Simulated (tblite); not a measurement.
# Geometry relaxation of BSi₂NH₆O₃ (part 1 of 2)

The run: geometry relaxation of BSi₂NH₆O₃, SMILES OB(O)O[Si]N[SiH3]. Method and program: GFN2-xTB geometry optimisation, gas phase (tblite 0.8.0).

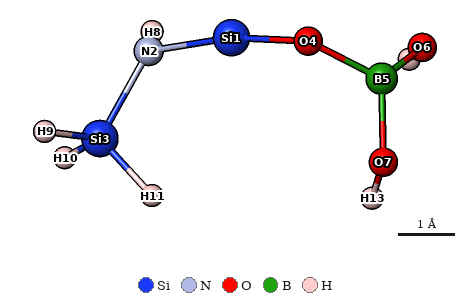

The structure as given in the input (ball-and-stick view, seen at a tilt; atoms are numbered from 1 in the order of the input).

Input:
```
{"job": {"kind": "relax", "xc": "GFN2-xTB", "basis": "xTB"}, "charge": 0, "multiplicity": 1}
Si     0.372730    -1.055434     0.997534
N      1.490262    -1.701206    -0.310001
Si     2.045171    -0.494410    -1.540467
O     -0.702322    -0.198098     2.067879
B     -2.176260     0.044218     1.779313
O     -3.029247    -1.189911     1.627576
O     -2.480737     1.184457     0.843105
H      1.280827    -2.642581    -0.669350
H      3.246538     0.116877    -1.117164
H      2.291010    -1.166112    -2.763780
H      1.029403     0.497116    -1.731168
H     -3.062170    -1.716464     0.819528
H     -2.581882     1.119898    -0.114411
```

The first line tells a small driver script what to run in tblite; the rest is the geometry in Å.

Run on 1 CPU thread, shared host.

Launch command:
```bash
OMP_NUM_THREADS=1 python <driver script> task.json out
```

What the program printed:
```
step      E/eV     max force
  0    -623.06927    3.929
  1    -623.87005    3.204
  2    -625.06717    2.501
  3    -625.42468    2.954
  4    -625.94240    1.490
  5    -626.15336    1.366
  6    -626.33999    1.262
  7    -626.53946    1.071
  8    -626.62163    0.753
  9    -626.67469    0.742
 10    -626.74876    0.753
 11    -626.82731    0.898
 12    -626.91398    1.067
 13    -626.97690    0.843
 14    -627.03169    0.878
 15    -627.08378    1.477
 16    -627.09285    2.059
 17    -627.17468    0.820
 18    -627.22345    0.590
 19    -627.29994    0.564
 20    -627.32365    0.581
 21    -627.35980    0.602
 22    -627.41260    0.663
 23    -627.46101    0.784
 24    -627.45784    1.768
 25    -627.50949    0.457
 26    -627.52766    0.407
 27    -627.55015    0.562
 28    -627.56084    0.433
 29    -627.57293    0.349
 30    -627.58113    0.270
 31    -627.58885    0.266
 32    -627.59320    0.176
 33    -627.59491    0.204
 34    -627.59588    0.063
 35    -627.59629    0.045
 36    -627.59666    0.043
 37    -627.59687    0.043
 38    -627.59725    0.041
 39    -627.59768    0.056
 40    -627.59829    0.071
 41    -627.59893    0.055
 42    -627.59954    0.056
 43    -627.60008    0.055
 44    -627.60065    0.063
 45    -627.60133    0.074
 46    -627.60231    0.093
 47    -627.60376    0.128
 48    -627.60559    0.129
 49    -627.60741    0.095
 50    -627.60888    0.085
 51    -627.60976    0.138
 52    -627.61069    0.152
 53    -627.61187    0.094
 54    -627.61365    0.081
 55    -627.61436    0.098
 56    -627.61636    0.118
 57    -627.61861    0.126
 58    -627.62242    0.135
 59    -627.62566    0.151
 60    -627.62780    0.150
 61    -627.62929    0.144
 62    -627.63126    0.153
 63    -627.63417    0.170
 64    -627.63749    0.187
 65    -627.63996    0.175
 66    -627.64396    0.187
 67    -627.64793    0.173
 68    -627.64998    0.129
 69    -627.65259    0.202
 70    -627.65388    0.141
 71    -627.65691    0.104
 72    -627.65842    0.133
 73    -627.66010    0.117
 74    -627.66182    0.092
 75    -627.66408    0.138
 76    -627.66737    0.163
 77    -627.67052    0.135
 78    -627.67248    0.135
 79    -627.67398    0.123
 80    -627.67584    0.109
 81    -627.67798    0.127
 82    -627.67990    0.141
 83    -627.68120    0.103
 84    -627.68205    0.118
 85    -627.68266    0.092
 86    -627.68312    0.072
 87    -627.68338    0.072
 88    -627.68366    0.072
 89    -627.68469    0.088
 90    -627.68594    0.107
 91    -627.68870    0.145
 92    -627.69219    0.189
 93    -627.69697    0.201
 94    -627.70297    0.189
 95    -627.71058    0.200
 96    -627.71870    0.248
 97    -627.72118    0.387
 98    -627.73106    0.399
 99    -627.73422    0.750
100    -627.74663    0.267
101    -627.75697    0.302
102    -627.76874    0.334
103    -627.77408    0.435
104    -627.76500    1.206
105    -627.79171    0.353
106    -627.79611    0.479
107    -627.80552    0.431
108    -627.81372    0.347
109    -627.82034    0.195
110    -627.82278    0.264
111    -627.82488    0.184
112    -627.82402    0.518
113    -627.82875    0.209
114    -627.83055    0.123
115    -627.83318    0.111
116    -627.83883    0.116
117    -627.84063    0.119
118    -627.84071    0.243
119    -627.84240    0.099
120    -627.84307    0.077
121    -627.84463    0.071
122    -627.84572    0.070
123    -627.84664    0.107
124    -627.84751    0.092
125    -627.84822    0.086
126    -627.84892    0.075
127    -627.84959    0.074
128    -627.85026    0.064
129    -627.85087    0.058
130    -627.85144    0.043
131    -627.85190    0.046
132    -627.85226    0.070
133    -627.85255    0.047
134    -627.85279    0.038
135    -627.85310    0.044
136    -627.85352    0.063
137    -627.85423    0.075
138    -627.85493    0.087
139    -627.85561    0.099
140    -627.85612    0.089
141    -627.85666    0.062
142    -627.85726    0.071
143    -627.85783    0.085
144    -627.85840    0.083
145    -627.85886    0.058
146    -627.85909    0.050
147    -627.85938    0.039
148    -627.85969    0.042
149    -627.85993    0.043
150    -627.86011    0.034
151    -627.86028    0.036
152    -627.86044    0.027
153    -627.86060    0.039
154    -627.86071    0.035
155    -627.86086    0.034
156    -627.86105    0.033
157    -627.86121    0.028
158    -627.86131    0.023
159    -627.86137    0.017
160    -627.86141    0.019
161    -627.86147    0.018
162    -627.86153    0.017
163    -627.86157    0.018
164    -627.86160    0.018
165    -627.86163    0.017
166    -627.86167    0.018
167    -627.86173    0.020
168    -627.86181    0.025
169    -627.86190    0.027
170    -627.86200    0.029
171    -627.86214    0.038
172    -627.86232    0.042
173    -627.86253    0.041
174    -627.86277    0.039
175    -627.86304    0.040
176    -627.86337    0.051
177    -627.86373    0.066
178    -627.86412    0.065
179    -627.86454    0.053
180    -627.86500    0.061
181    -627.86541    0.088
182    -627.86617    0.124
183    -627.86747    0.100
184    -627.86865    0.187
185    -627.86943    0.077
186    -627.87064    0.065
187    -627.87121    0.103
188    -627.87176    0.071
189    -627.87269    0.097
190    -627.87317    0.087
191    -627.87387    0.085
192    -627.87470    0.045
193    -627.87516    0.051
194    -627.87536    0.047
195    -627.87553    0.031
196    -627.87578    0.039
197    -627.87594    0.028
198    -627.87623    0.040
199    -627.87658    0.053
200    -627.87679    0.034
201    -627.87679    0.034
202    -627.87867    0.047
203    -627.87904    0.019
204    -627.87931    0.039
205    -627.87948    0.014
206    -627.87950    0.026
207    -627.87950    0.027
208    -627.87955    0.007
```

Trajectory as extended XYZ (Å, eV, eV/Å), 17 of the 27 frames kept, from step=0 to step=208:
```
13
Properties=species:S:1:pos:R:3:forces:R:3 step=0 energy=-623.06927
Si    0.3727   -1.0554    0.9975    1.3520  -0.7520   2.5720
N     1.4903   -1.7012   -0.3100   -1.6490   1.6050  -0.8620
Si    2.0452   -0.4944   -1.5405   -0.5370  -1.1510   0.9740
O    -0.7023   -0.1981    2.0679   -2.9270  -0.2680  -2.6060
B    -2.1763    0.0442    1.7793    0.9600  -0.9480  -3.3280
O    -3.0292   -1.1899    1.6276    1.4320   1.9230   0.6840
O    -2.4807    1.1845    0.8431    0.8640  -1.5120   1.7920
H     1.2808   -2.6426   -0.6693    0.2390   0.5350   0.1960
H     3.2465    0.1169   -1.1172    0.8600   0.4110   0.5340
H     2.2910   -1.1661   -2.7638    0.0580  -0.5980  -0.8900
H     1.0294    0.4971   -1.7312   -0.5800   0.5150  -0.0870
H    -3.0622   -1.7165    0.8195    0.1650   0.7360   0.3140
H    -2.5819    1.1199   -0.1144   -0.2360  -0.4990   0.7090
13
Properties=species:S:1:pos:R:3:forces:R:3 step=16 energy=-627.09285
Si    0.8562   -1.1839    1.4339   -0.1400   0.0970  -0.0380
N     1.2366   -1.5074   -0.2416   -0.0710   0.0030   0.0400
Si    1.8316   -0.3859   -1.4424    0.1700  -0.5220   0.1360
O    -0.6244   -0.5175    1.3644   -0.0870  -0.2690  -0.1170
B    -1.8708   -0.1479    1.0878    0.0400  -0.3310   0.5480
O    -2.9683   -0.9837    1.4582    0.3010   0.4520  -1.0160
O    -2.0346    1.1322    0.6224   -1.9090  -0.6920  -0.3420
H     1.2338   -2.4973   -0.4726    0.0340   0.3650  -0.1090
H     3.1491    0.0378   -0.9136   -0.2480   0.2140  -0.1010
H     2.0833   -1.3368   -2.5426   -0.0950   0.2430  -0.1150
H     0.9605    0.7528   -1.8350    0.1990  -0.3860   0.2250
H    -3.1448   -1.8223    1.0031    0.5100   0.6680   0.4520
H    -2.9849    1.2584    0.3666    1.2960   0.1570   0.4380
13
Properties=species:S:1:pos:R:3:forces:R:3 step=24 energy=-627.45784
Si    0.8549   -1.1296    1.4291   -0.0540   0.0540   0.2260
N     1.2611   -1.5210   -0.2094    0.0920  -0.1880  -0.0460
Si    1.8612   -0.4436   -1.4122   -0.0070  -0.0550  -0.1040
O    -0.6977   -0.6802    1.3271   -0.0330   0.0590  -0.2690
B    -1.8602   -0.1711    0.9383   -0.4520   0.3040   0.5190
O    -3.0467   -0.8502    1.1246    0.4720  -1.6980  -0.1410
O    -2.0396    1.1228    0.5433   -0.2190   0.0790   0.1300
H     1.2126   -2.4924   -0.4708   -0.0440  -0.0660  -0.0100
H     3.0926    0.1346   -0.8867    0.2160   0.0320  -0.0020
H     2.0059   -1.3149   -2.5759    0.1430  -0.0080  -0.1140
H     0.9729    0.6550   -1.7436   -0.2610   0.1760  -0.0060
H    -2.9042   -1.8208    1.2379   -0.3580   1.2280   0.0560
H    -2.9893    1.3098    0.5869    0.5050   0.0830  -0.2390
13
Properties=species:S:1:pos:R:3:forces:R:3 step=40 energy=-627.59829
Si    0.8348   -1.1241    1.4349    0.0340  -0.0180  -0.0230
N     1.3015   -1.5381   -0.1956    0.0220  -0.0160   0.0050
Si    1.8590   -0.4487   -1.4180    0.0060   0.0160  -0.0070
O    -0.7133   -0.6665    1.3159    0.0010   0.0120  -0.0040
B    -1.9038   -0.1666    0.9912   -0.0580  -0.0340   0.0240
O    -3.0392   -0.9366    1.0451   -0.0320   0.0130  -0.0050
O    -2.0342    1.1402    0.6411    0.0400  -0.0060  -0.0020
H     1.1797   -2.4988   -0.4795   -0.0300   0.0090   0.0260
H     3.1173    0.1359   -0.9363   -0.0200   0.0240   0.0000
H     2.0764   -1.2804   -2.6063   -0.0050   0.0060   0.0020
H     0.9002    0.6230   -1.7066   -0.0090  -0.0210   0.0120
H    -2.9147   -1.8429    1.3236    0.0270   0.0460  -0.0190
H    -2.9404    1.4019    0.4790    0.0220  -0.0330  -0.0090
13
Properties=species:S:1:pos:R:3:forces:R:3 step=48 energy=-627.60559
Si    0.8658   -1.1184    1.4467   -0.0240   0.0610  -0.0530
N     1.3723   -1.5548   -0.1657   -0.0540  -0.0600   0.0900
Si    1.8375   -0.4357   -1.4029   -0.0370  -0.0940   0.0810
O    -0.7009   -0.7176    1.2879   -0.0050  -0.0540   0.0230
B    -1.8826   -0.1895    0.9712   -0.0240   0.0030   0.0060
O    -3.0434   -0.9211    1.0383    0.0800   0.0150  -0.0100
O    -1.9723    1.1165    0.6064    0.0360   0.0480   0.0120
H     1.0852   -2.4765   -0.4693    0.0300   0.0830  -0.0590
H     3.0721    0.2000   -0.9403    0.0030   0.0520   0.0470
H     2.0760   -1.2647   -2.5828   -0.0030  -0.0300  -0.0910
H     0.8114    0.5752   -1.6700   -0.0050   0.0400  -0.0400
H    -2.9277   -1.8304    1.3070   -0.0220  -0.0150   0.0120
H    -2.8701    1.4153    0.4621    0.0250  -0.0500  -0.0190
13
Properties=species:S:1:pos:R:3:forces:R:3 step=64 energy=-627.63749
Si    0.9420   -0.9469    1.4195   -0.1570  -0.0200  -0.0070
N     1.3628   -1.5599   -0.1542   -0.0790  -0.0820  -0.0110
Si    1.7856   -0.4230   -1.3903   -0.0600  -0.0420   0.0120
O    -0.6977   -0.8895    1.3708    0.0670   0.0530   0.0060
B    -1.8129   -0.2652    0.9837    0.0110  -0.0030   0.0000
O    -3.0259   -0.9002    0.9893   -0.0220   0.0190   0.0100
O    -1.7850    1.0397    0.5900   -0.0040  -0.0400  -0.0170
H     0.9079   -2.4126   -0.4701    0.0250   0.1790   0.0500
H     2.9176    0.3043   -0.8148    0.0050  -0.0090  -0.0730
H     2.0797   -1.2467   -2.5677    0.0630   0.0420   0.0170
H     0.7106    0.5228   -1.7286    0.0420   0.0040  -0.0250
H    -3.0082   -1.8040    1.2965   -0.0010  -0.0500   0.0100
H    -2.6531    1.3796    0.3643    0.1110  -0.0510   0.0290
```

Time and hardware: the GFN2-xTB geometry optimisation behind this (13 atoms in its input) took 4.3 s (wall time) on one thread of Intel Xeon 6975P-C. The machine was shared with other jobs, which can slow a run.
